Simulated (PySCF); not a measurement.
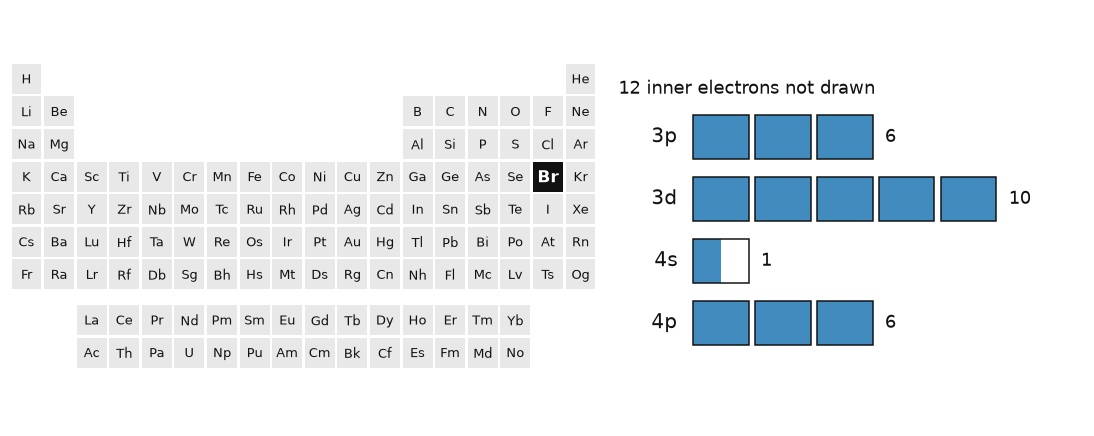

Figure 1. Left, the place of bromine in the periodic table; right, the outer shells of the nominal configuration: a box for each of the 2l + 1 orbitals, shaded by the share of the shell that is filled, with the electron count at the right.

# Atomic calculation for Br

System: Br, configuration 1s2 2s2 2p6 3s2 3p6 3d10 4s1 4p6, multiplicity 2.
Method: unrestricted PBE, x2c-QZVPPall, spin-free X2C-1e, Gaussian nucleus (PySCF).

**The input**
```python
from pyscf import gto, scf, dft, mp, cc
import basis_set_exchange as bse
mol = gto.M(atom="Br 0 0 0", charge=0, spin=1, symmetry="D2h",
            basis=gto.basis.parse(bse.get_basis("x2c-QZVPPall", elements=["Br"], fmt="nwchem")),
            nucmod="G")
mf = dft.UKS(mol, xc="PBE").sfx2c1e()
mf.irrep_nelec = {'Ag': (6, 5), 'B1g': (1, 1), 'B2g': (1, 1), 'B3g': (1, 1), 'B1u': (3, 3), 'B2u': (3, 3), 'B3u': (3, 3)}
mf.kernel()
```

The script is an equivalent of what the driver set up; the driver started from orbitals of its own, so the log can be shorter than this script's would be, and it computed the properties (radii, ⟨L²⟩, response) afterwards. It held the occupations shell by shell, which the script's counts by irreducible representation don't always enforce.

Hardware: 1 CPU thread, shared host.

**Log (extracts)**
```
damping factor = 0
level_shift factor = 0
DIIS = <class 'pyscf.scf.diis.CDIIS'>
diis_start_cycle = 1
diis_space = 10
diis_damp = 0
SCF conv_tol = 1e-09
SCF conv_tol_grad = None
number electrons alpha = 18  beta = 17
XC functionals = PBE
    J. P. Perdew, K. Burke, and M. Ernzerhof.,  Phys. Rev. Lett. 77, 3865 (1996)
    J. P. Perdew, K. Burke, and M. Ernzerhof.,  Phys. Rev. Lett. 78, 1396 (1997)
    J. P. Perdew, K. Burke, and M. Ernzerhof.,  Phys. Rev. Lett. 77, 3865 (1996)
    J. P. Perdew, K. Burke, and M. Ernzerhof.,  Phys. Rev. Lett. 78, 1396 (1997)
cycle= 1 E= -2605.50327026813  delta_E= -0.0279  |g|= 0.0727  |ddm|= 0.199
cycle= 2 E= -2605.50386329148  delta_E= -0.000593  |g|= 0.0579  |ddm|= 0.0732
cycle= 3 E= -2605.50420163022  delta_E= -0.000338  |g|= 0.00255  |ddm|= 0.0205
cycle= 4 E= -2605.50420414148  delta_E= -2.51e-06  |g|= 0.00216  |ddm|= 0.00437
cycle= 5 E= -2605.50420536473  delta_E= -1.22e-06  |g|= 0.000405  |ddm|= 0.00177
cycle= 6 E= -2605.50420540104  delta_E= -3.63e-08  |g|= 1.89e-05  |ddm|= 0.000308
cycle= 7 E= -2605.50420540124  delta_E= -1.97e-10  |g|= 3.86e-07  |ddm|= 2.69e-05
converged SCF energy = -2605.50420540124  <S^2> = 0.75256409  2S+1 = 2.0025624
```

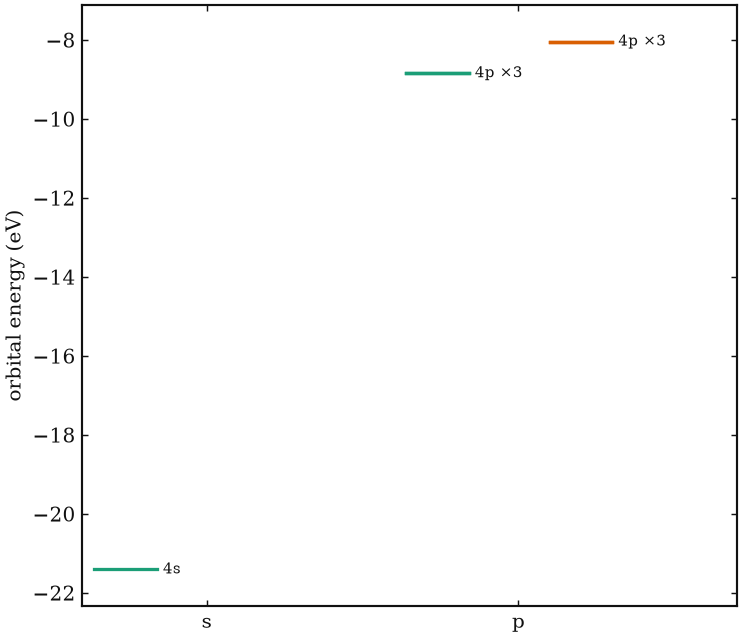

Figure 2. Orbital energies of the mean field, from the top down to −21.4 eV, by angular momentum, α spin at the left of each column and β at the right; ×n counts the orbitals under one label. Empty levels that the record names by l alone aren't drawn. The highest filled orbital is 4p β at −8.04 eV, the lowest empty one s β at −20.4 eV.

**Results in brief**

| quantity | value |
| --- | --- |
| outcome | converged |
| total energy | −2605.5042 hartree |
| ⟨S²⟩ | 0.753 |
| SCF iterations | 7 |
| CPU time | 0.97 s (integrals apart) |

**Notes**

The driver held the occupations shell by shell, and empty s levels lie below the filled 4p. This is not the ground configuration of the species.
